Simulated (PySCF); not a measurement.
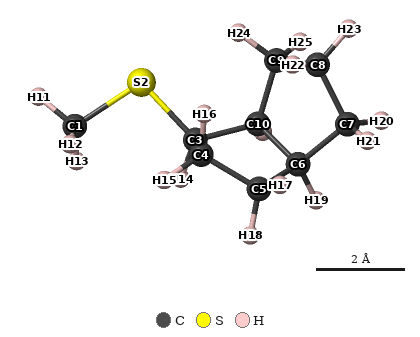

Fig. 1: The structure (ball-and-stick view, seen at a tilt; atoms are numbered from 1 in the order of the input).

# NMR shielding calculation of C$_{9}$H$_{16}$S

C$_{9}$H$_{16}$S, computed with GIAO PBE0/6-31G* NMR shielding, non-relativistic, gas phase (PySCF 2.14.0).

The geometry comes from this level: GFN2-xTB. Figures and captions count atoms from 1; the log counts them from 0 in places.

### The input
```
{"job": {"xc": "PBE0", "basis": "6-31G*", "kind": "nmr", "pop": false}, "charge": 0, "multiplicity": 1}
C      3.544418     1.230634    -0.062884
S      1.866047     1.648927     0.485296
C      1.076403     0.011733     0.275700
C      0.684824    -0.304976    -1.161470
C     -0.275841    -1.483994    -1.004605
C     -0.980317    -1.289804     0.354284
C     -2.424267    -0.800816     0.228474
C     -2.288992     0.705924     0.040286
C     -1.161661     1.081655     1.001929
C     -0.225808    -0.140493     1.066158
H      4.135479     2.135146     0.033987
H      3.524721     0.911082    -1.100597
H      3.952781     0.449601     0.573081
H      1.806576    -0.718231     0.638240
H      1.542762    -0.552336    -1.786676
H      0.181605     0.558907    -1.595558
H     -0.989802    -1.532820    -1.825555
H      0.289538    -2.417422    -0.998616
H     -0.938805    -2.217382     0.928532
H     -2.961856    -1.008136     1.155681
H     -2.956087    -1.285817    -0.589340
H     -2.010002     0.930696    -0.989034
H     -3.212560     1.238390     0.263997
H     -0.627786     1.975980     0.684474
H     -1.573386     1.274620     1.993024
H      0.000971    -0.378453     2.106875
```

The first line tells a small driver script what to run in PySCF; the rest is the geometry in Å.

Run on 1 CPU thread, shared host.

Launched with:
```bash
OMP_NUM_THREADS=1 python <driver script> task.json out
```

### Output
```
coarse grid: 21320 points
cycle   1  E = -750.2369749951  dE =  1.268e+00  |g| = 4.656e-01  |ddm| = 4.535e+00
cycle   2  E = -750.2247872870  dE =  1.219e-02  |g| = 5.366e-01  |ddm| = 1.180e+00
cycle   3  E = -750.2989202822  dE = -7.413e-02  |g| = 6.311e-02  |ddm| = 6.667e-01
cycle   4  E = -750.2997720413  dE = -8.518e-04  |g| = 2.414e-02  |ddm| = 1.165e-01
cycle   5  E = -750.2999107171  dE = -1.387e-04  |g| = 8.633e-03  |ddm| = 3.728e-02
cycle   6  E = -750.2999293165  dE = -1.860e-05  |g| = 1.811e-03  |ddm| = 1.191e-02
cycle   7  E = -750.2999302019  dE = -8.855e-07  |g| = 3.164e-04  |ddm| = 2.737e-03
final grid: 198576 points
cycle   8  E = -750.2022498160  dE = -4.972e-05  |g| = 1.199e-02  |ddm| = 3.684e-02
cycle   9  E = -750.2022238311  dE =  2.598e-05  |g| = 1.576e-02  |ddm| = 3.058e-02
cycle  10  E = -750.2022882982  dE = -6.447e-05  |g| = 1.041e-03  |ddm| = 1.847e-02
cycle  11  E = -750.2022885376  dE = -2.394e-07  |g| = 3.558e-04  |ddm| = 1.641e-03
cycle  12  E = -750.2022885696  dE = -3.199e-08  |g| = 6.661e-05  |ddm| = 4.480e-04
cycle  13  E = -750.2022885706  dE = -1.068e-09  |g| = 2.441e-05  |ddm| = 1.243e-04
cycle  14  E = -750.2022885708  dE = -1.487e-10  |g| = 4.279e-06  |ddm| = 3.127e-05
```

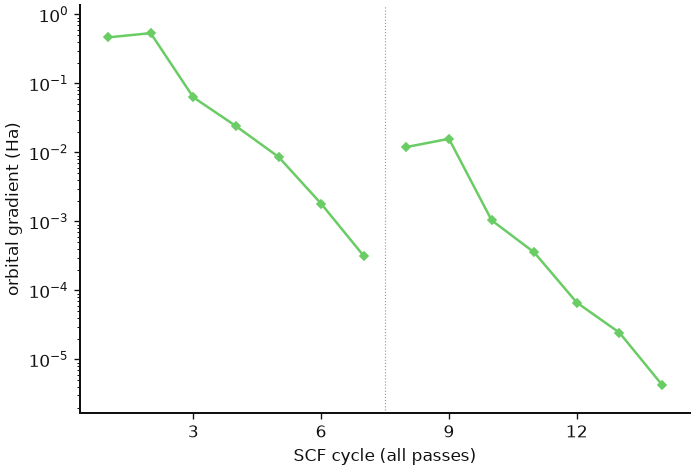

Fig. 2: Convergence of the self-consistent field: orbital gradient against the SCF cycle. The dotted line marks the change from a coarse to the final integration grid. The first 7 cycles use a coarse grid, the final grid takes over at cycle 8, and the field converges after 14 cycles in all.

```
converged SCF energy = -750.2022885708

GIAO shielding tensors (ppm)
atom      isotropic    diamagn.    paramagn.     s11        s22        s33       span
  0 C      177.137     252.305     -75.168    161.877    173.379    196.156     34.280
  1 S      577.975    1055.868    -477.893    459.106    501.612    773.206    314.100
  2 C      139.452     245.428    -105.976    109.857    141.777    166.723     56.866
  3 C      159.781     247.698     -87.917    137.028    164.677    177.638     40.610
  4 C      161.709     245.499     -83.789    131.271    171.244    182.614     51.344
  5 C      153.739     241.612     -87.873    130.874    156.003    174.341     43.467
  6 C      158.213     245.524     -87.311    134.451    163.545    176.642     42.191
  7 C      167.624     245.859     -78.234    145.994    174.876    182.004     36.010
  8 C      166.572     244.865     -78.293    139.836    177.030    182.850     43.015
  9 C      149.718     240.779     -91.061    125.170    150.476    173.508     48.338
 10 H       30.682      29.350       1.333     25.559     27.371     39.116     13.557
 11 H       30.269      30.555      -0.286     24.280     29.652     36.874     12.595
 12 H       30.491      30.259       0.231     25.317     28.533     37.621     12.305
 13 H       29.485      32.557      -3.072     25.017     29.973     33.465      8.448
 14 H       30.225      31.958      -1.733     24.503     30.156     36.016     11.513
 15 H       30.635      31.395      -0.760     27.714     30.179     34.011      6.297
 16 H       30.846      30.741       0.105     26.223     29.416     36.899     10.676
 17 H       30.422      30.819      -0.397     25.052     28.821     37.393     12.342
 18 H       29.787      30.572      -0.785     25.563     27.474     36.324     10.762
 19 H       30.575      30.230       0.345     25.794     27.923     38.008     12.215
 20 H       30.678      29.795       0.883     26.193     28.242     37.599     11.406
 21 H       30.711      30.328       0.383     27.499     29.051     35.583      8.084
 22 H       30.692      29.855       0.837     25.658     27.622     38.795     13.137
 23 H       30.331      29.785       0.546     23.629     31.964     35.399     11.770
 24 H       30.746      30.630       0.115     25.020     28.999     38.217     13.197
 25 H       29.584      30.777      -1.193     25.760     27.614     35.378      9.618
```

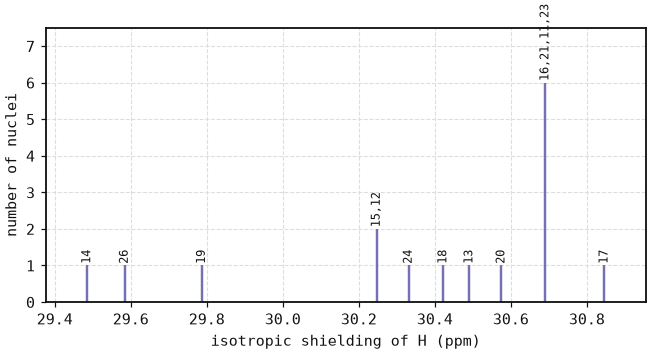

Fig. 3: Isotropic shieldings of the hydrogen nuclei in this fixed geometry, labelled by atom number; shielding grows to the right, so chemical shift grows to the left. The least shielded is H14 (29.5 ppm), the most shielded H17 (30.8 ppm).

### Results in brief

```tsv
quantity	value
outcome	converged
total energy	−750.202289 hartree
HOMO	−5.97 eV
LUMO	1.48 eV
dipole moment	1.71 D
isotropic shielding, C	139.5 to 177.1 ppm
isotropic shielding, S	578.0 ppm
isotropic shielding, H	29.5 to 30.8 ppm
wall time	37 s
peak memory	0.9 GiB
```

Hardware used: one thread of Arm Neoverse V1. The machine was shared with other jobs.
